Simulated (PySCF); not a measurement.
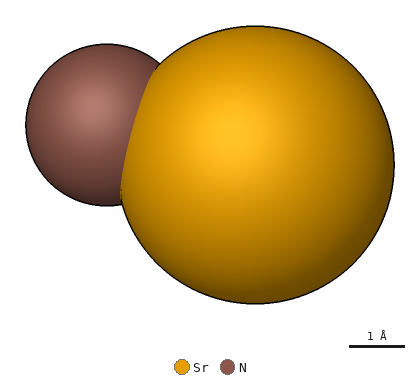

A diatomic species, drawn at its r2SCANh/3-21G (UKS) bond length. Charge 0, quartet. Singly occupied orbitals: π↑↑ σ↑. Program: PySCF 2.14.0; non-relativistic.

Give the equilibrium distance, the harmonic wavenumber and the dissociation energy to ground-configuration atoms with B97-3/3-21G (UKS); HSE06/3-21G (UKS); M06-L/3-21G (UKS); PBE/3-21G (UKS); PBE0/3-21G (UKS); r2SCAN/3-21G (UKS); r2SCANh/3-21G (UKS).

The species is SrN.

| level | r_e (Å) | ω_e (cm⁻¹) | D_e (eV) |
| --- | --- | --- | --- |
| B97-3/3-21G (UKS) | 2.857 | 197 | 0.42 |
| HSE06/3-21G (UKS) | 2.808 | 206 | 0.44 |
| M06-L/3-21G (UKS) | 2.850 | 207 | 0.56 |
| PBE/3-21G (UKS) | 2.785 | 227 | 0.74 |
| PBE0/3-21G (UKS) | 2.804 | 207 | 0.44 |
| r2SCAN/3-21G (UKS) | 2.830 | 209 | 0.55 |
| r2SCANh/3-21G (UKS) | 2.846 | 199 | 0.46 |
